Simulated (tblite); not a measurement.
GaCl3: geometry relaxation

System: GaCl3.
Method: GFN2-xTB geometry optimisation, gas phase (tblite 0.8.0).

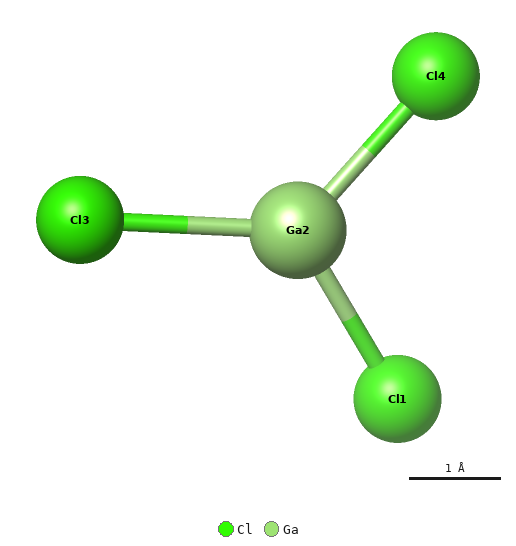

The structure as given in the input (ball-and-stick view, seen at a tilt; atoms are numbered from 1 in the order of the input). Sticks mark near contacts.

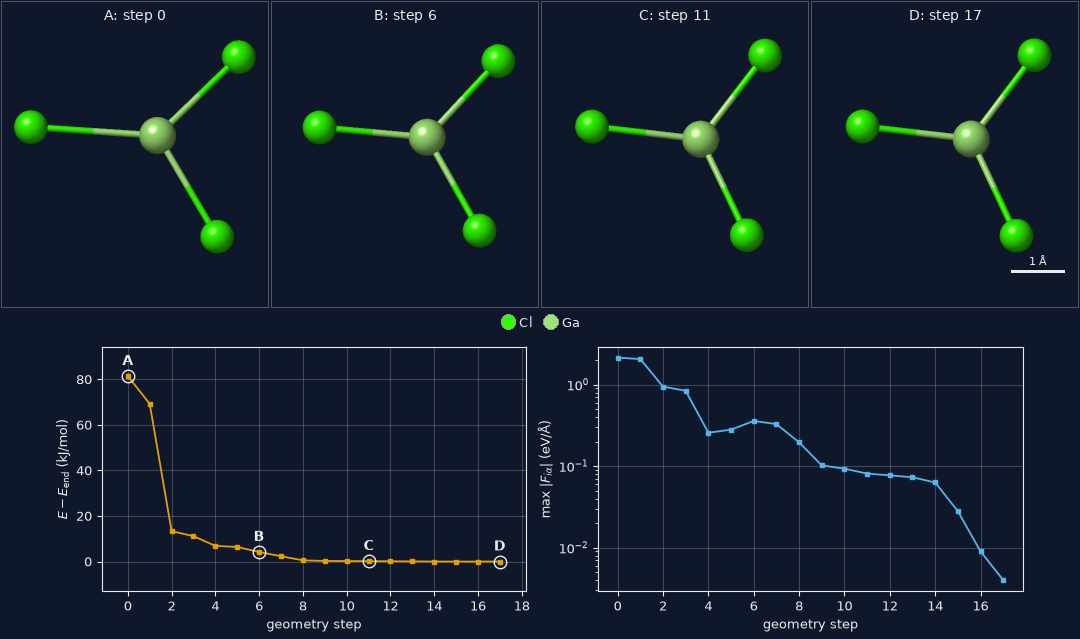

Frames of the relaxation (ball-and-stick view, seen at a tilt) above the curves, on which the letters mark them (steps are counted from 0).

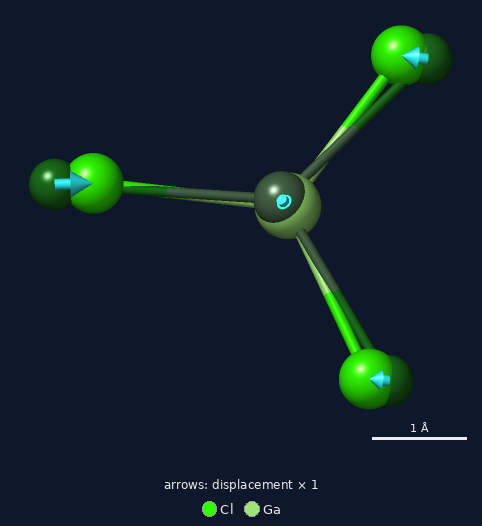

Start (faint) and end (solid) with the displacements as teal arrows, at true length (ball-and-stick view, seen at a tilt). The two geometries are laid on each other by the best rigid fit. After 17 geometry steps the energy has fallen by 81.4 kJ/mol. The largest force component goes from 2.1 to 0.004 eV/Å. The largest move after the best rigid fit is that of Cl3, 0.41 Å. Largest moves by element: Cl 0.41 Å, Ga 0.15 Å. Among the contacts that change: Ga2–Cl3 2.419 → 2.089 Å, Ga2–Cl4 2.287 → 2.089 Å, Cl1–Ga2 2.259 → 2.089 Å. Among the angles that change: Cl1–Ga2–Cl4 105.2° → 120.1°, Cl3–Ga2–Cl4 129.4° → 120.1°, Cl1–Ga2–Cl3 123.9° → 119.8°. (Atoms are counted from 1 in the order of the input.)

The input and output of the run follow.

Input:
```
{"job": {"kind": "relax", "xc": "GFN2-xTB", "basis": "xTB"}, "charge": 0, "multiplicity": 1}
Cl    -1.073000     1.903100    -0.046100
Ga     0.083900    -0.030900     0.111200
Cl     2.493800    -0.177000    -0.046200
Cl    -1.484300    -1.685600    -0.064600
```

The first line tells a small driver script what to run in tblite; the rest is the geometry in Å.

Launch command:
```bash
OMP_NUM_THREADS=1 python <driver script> task.json out
```

What the program printed:
```
step      E/eV     max force
  0    -408.43563    2.155
  1    -408.56150    2.068
  2    -409.14083    0.950
  3    -409.16364    0.848
  4    -409.20801    0.317
  5    -409.21295    0.320
  6    -409.23574    0.358
  7    -409.25503    0.333
  8    -409.27383    0.242
  9    -409.27646    0.147
 10    -409.27707    0.099
 11    -409.27741    0.082
 12    -409.27791    0.086
 13    -409.27853    0.099
 14    -409.27902    0.077
 15    -409.27921    0.032
 16    -409.27924    0.012
 17    -409.27925    0.005
```

Trajectory as extended XYZ (Å, eV, eV/Å), 18 frames, from step=0 to step=17:
```
4
Properties=species:S:1:pos:R:3:forces:R:3 step=0 energy=-408.43563
Cl   -1.0730    1.9031   -0.0461    0.8360  -1.0390   0.1700
Ga    0.0839   -0.0309    0.1112    0.1390   0.0090  -0.5650
Cl    2.4938   -0.1770   -0.0462   -2.1430   0.1040   0.2050
Cl   -1.4843   -1.6856   -0.0646    1.1680   0.9260   0.1900
4
Properties=species:S:1:pos:R:3:forces:R:3 step=1 energy=-408.56150
Cl   -1.0610    1.8883   -0.0436    0.7910  -0.9470   0.1570
Ga    0.0859   -0.0308    0.1031    0.1590   0.0010  -0.5240
Cl    2.4632   -0.1755   -0.0433   -2.0570   0.0970   0.1920
Cl   -1.4676   -1.6724   -0.0619    1.1070   0.8490   0.1760
4
Properties=species:S:1:pos:R:3:forces:R:3 step=2 energy=-409.14083
Cl   -0.9845    1.7967   -0.0285    0.3650  -0.1180   0.0740
Ga    0.1013   -0.0307    0.0524    0.0630  -0.0180  -0.2440
Cl    2.2643   -0.1662   -0.0248   -0.9460   0.0150   0.0890
Cl   -1.3606   -1.5903   -0.0449    0.5190   0.1200   0.0810
4
Properties=species:S:1:pos:R:3:forces:R:3 step=3 energy=-409.16364
Cl   -0.9327    1.7422   -0.0181   -0.0910   0.7190   0.0270
Ga    0.1114   -0.0310    0.0180   -0.5970   0.0620  -0.0700
Cl    2.1296   -0.1605   -0.0122    0.8400  -0.1110   0.0220
Cl   -1.2878   -1.5411   -0.0333   -0.1530  -0.6700   0.0220
4
Properties=species:S:1:pos:R:3:forces:R:3 step=4 energy=-409.20801
Cl   -0.9558    1.7728   -0.0224    0.1520   0.2570   0.0460
Ga    0.1027   -0.0305    0.0324   -0.1270   0.0210  -0.1410
Cl    2.1940   -0.1639   -0.0175   -0.2230  -0.0350   0.0490
Cl   -1.3204   -1.5688   -0.0382    0.1980  -0.2430   0.0460
4
Properties=species:S:1:pos:R:3:forces:R:3 step=5 energy=-409.21295
Cl   -0.9512    1.7740   -0.0212    0.1310   0.2800   0.0420
Ga    0.1008   -0.0302    0.0286   -0.1550   0.0350  -0.1260
Cl    2.1851   -0.1642   -0.0162   -0.1350  -0.0410   0.0440
Cl   -1.3142   -1.5701   -0.0369    0.1590  -0.2750   0.0410
4
Properties=species:S:1:pos:R:3:forces:R:3 step=6 energy=-409.23574
Cl   -0.9251    1.7950   -0.0141    0.0520   0.2960   0.0190
Ga    0.0833   -0.0265    0.0061   -0.2680   0.1210  -0.0510
Cl    2.1424   -0.1678   -0.0082    0.2190  -0.0590   0.0170
Cl   -1.2801   -1.5911   -0.0295   -0.0030  -0.3580   0.0150
4
Properties=species:S:1:pos:R:3:forces:R:3 step=7 energy=-409.25503
Cl   -0.9017    1.8275   -0.0072    0.0230   0.2060  -0.0030
Ga    0.0601   -0.0206   -0.0151   -0.2850   0.1680   0.0100
Cl    2.1131   -0.1731   -0.0008    0.3280  -0.0580  -0.0020
Cl   -1.2511   -1.6243   -0.0226   -0.0650  -0.3150  -0.0050
4
Properties=species:S:1:pos:R:3:forces:R:3 step=8 energy=-409.27383
Cl   -0.8726    1.8801    0.0012    0.0190   0.0150  -0.0320
Ga    0.0231   -0.0094   -0.0411   -0.1760   0.1390   0.0910
Cl    2.0874   -0.1818    0.0083    0.1960  -0.0330  -0.0280
Cl   -1.2173   -1.6793   -0.0142   -0.0390  -0.1200  -0.0310
4
Properties=species:S:1:pos:R:3:forces:R:3 step=9 energy=-409.27646
Cl   -0.8683    1.8926    0.0020    0.0210  -0.0250  -0.0350
Ga    0.0133   -0.0053   -0.0435   -0.0750   0.0740   0.1020
Cl    2.0889   -0.1842    0.0092    0.0510  -0.0170  -0.0330
Cl   -1.2135   -1.6936   -0.0134    0.0030  -0.0310  -0.0340
4
Properties=species:S:1:pos:R:3:forces:R:3 step=10 energy=-409.27707
Cl   -0.8692    1.8930    0.0009    0.0170  -0.0140  -0.0310
Ga    0.0118   -0.0037   -0.0403   -0.0190   0.0280   0.0930
Cl    2.0933   -0.1847    0.0081   -0.0220  -0.0110  -0.0310
Cl   -1.2154   -1.6951   -0.0145    0.0240  -0.0030  -0.0310
4
Properties=species:S:1:pos:R:3:forces:R:3 step=11 energy=-409.27741
Cl   -0.8699    1.8921   -0.0003    0.0090   0.0050  -0.0270
Ga    0.0113   -0.0026   -0.0365    0.0120  -0.0050   0.0810
Cl    2.0954   -0.1849    0.0069   -0.0550  -0.0080  -0.0280
Cl   -1.2164   -1.6950   -0.0158    0.0340   0.0070  -0.0270
4
Properties=species:S:1:pos:R:3:forces:R:3 step=12 energy=-409.27791
Cl   -0.8696    1.8916   -0.0025   -0.0040   0.0340  -0.0190
Ga    0.0100   -0.0008   -0.0300    0.0430  -0.0450   0.0600
Cl    2.0960   -0.1857    0.0047   -0.0770  -0.0040  -0.0210
Cl   -1.2159   -1.6956   -0.0179    0.0380   0.0150  -0.0200
4
Properties=species:S:1:pos:R:3:forces:R:3 step=13 energy=-409.27853
Cl   -0.8677    1.8930   -0.0054   -0.0190   0.0580  -0.0100
Ga    0.0075    0.0013   -0.0212    0.0590  -0.0730   0.0310
Cl    2.0932   -0.1871    0.0017   -0.0710  -0.0020  -0.0110
Cl   -1.2125   -1.6977   -0.0208    0.0320   0.0180  -0.0100
4
Properties=species:S:1:pos:R:3:forces:R:3 step=14 energy=-409.27902
Cl   -0.8651    1.8964   -0.0080   -0.0240   0.0540  -0.0020
Ga    0.0049    0.0024   -0.0136    0.0440  -0.0630   0.0070
Cl    2.0880   -0.1887   -0.0008   -0.0360  -0.0020  -0.0030
Cl   -1.2074   -1.7006   -0.0233    0.0160   0.0110  -0.0020
4
Properties=species:S:1:pos:R:3:forces:R:3 step=15 energy=-409.27921
Cl   -0.8638    1.8994   -0.0088   -0.0160   0.0280   0.0000
Ga    0.0040    0.0019   -0.0110    0.0160  -0.0270  -0.0010
Cl    2.0846   -0.1895   -0.0016   -0.0030  -0.0040   0.0000
Cl   -1.2043   -1.7023   -0.0242    0.0030   0.0030   0.0000
4
Properties=species:S:1:pos:R:3:forces:R:3 step=16 energy=-409.27924
Cl   -0.8640    1.9004   -0.0088   -0.0080   0.0090   0.0000
Ga    0.0042    0.0013   -0.0112    0.0030  -0.0040  -0.0010
Cl    2.0842   -0.1896   -0.0016    0.0050  -0.0040   0.0000
Cl   -1.2040   -1.7026   -0.0242    0.0000   0.0000   0.0000
4
Properties=species:S:1:pos:R:3:forces:R:3 step=17 energy=-409.27925
Cl   -0.8644    1.9006   -0.0087   -0.0040   0.0010   0.0000
Ga    0.0045    0.0010   -0.0114    0.0000   0.0030   0.0000
Cl    2.0846   -0.1896   -0.0015    0.0030  -0.0040   0.0000
Cl   -1.2043   -1.7024   -0.0241    0.0010   0.0000   0.0000
```

Summary:

- outcome: converged
- total energy: −409.2792 eV
- hardware: 1 CPU thread, shared host
- peak memory: 0.19 GiB

Timing: the GFN2-xTB geometry optimisation behind this (4 atoms in its input) took 0.1 s of wall time on one thread of AMD EPYC 7B13. The machine was shared with other jobs.
